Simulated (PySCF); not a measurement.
# Run report: CF₄, single-point calculation

System: CF₄.
Method: wB97X/aug-cc-pVDZ, RKS (PySCF 2.14.0).

The geometry comes from this level: PBE0-D4/def2-TZVP.

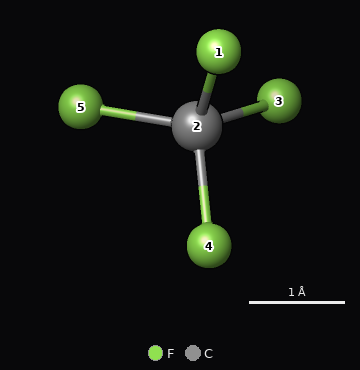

*The structure as given in the input (ball-and-stick view, seen at a tilt; atoms are numbered from 1 in the order of the input).*

**Input file (input.py)**
```python
# FC(F)(F)F
from pyscf import gto, dft

molecule = gto.M(
    atom='''
F   -0.850100   0.025300   0.989500
C    0.010000  -0.014700  -0.008300
F    1.157500  -0.501300   0.420100
F   -0.464000  -0.786000  -0.966200
F    0.196600   1.203000  -0.476700
''',
    basis='aug-cc-pvdz',
    charge=0,
    max_memory=1860,
    verbose=3,
)

ks = dft.RKS(molecule, xc='wb97x')
ks.conv_tol = 1e-10
ks.grids.level = 5
ks.kernel()
if not ks.converged:
    ks = ks.newton().run(ks.mo_coeff, ks.mo_occ)

e_tot = ks.e_tot
print(f'total energy: {e_tot:.8f} hartree')
```

Hardware: 1 thread of Intel Xeon @ 2.70GHz, 189 GiB of memory available, shared host.

Run as:
```bash
OMP_NUM_THREADS=1 python input.py
```

**Output**
```
converged SCF energy = -437.45487442977
total energy: -437.45487443 hartree
```

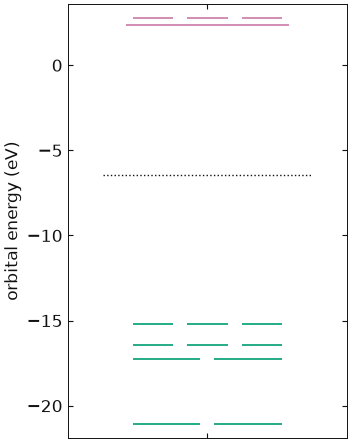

*Orbital energies near the frontier; the dotted line parts filled from empty levels, and levels within 0.02 eV of each other stand side by side.*

Highest filled −15.23 eV, lowest empty 2.34 eV, 17.57 eV apart.

**Key numbers**

| quantity | value |
| --- | --- |
| outcome | converged |
| total energy | −437.454874 hartree |
| basis functions | 115 |
| HOMO | −15.23 eV |
| LUMO | 2.34 eV |
| dipole moment | 0.00 D |
| wall time | 31 s |
| peak memory | 0.62 GiB |
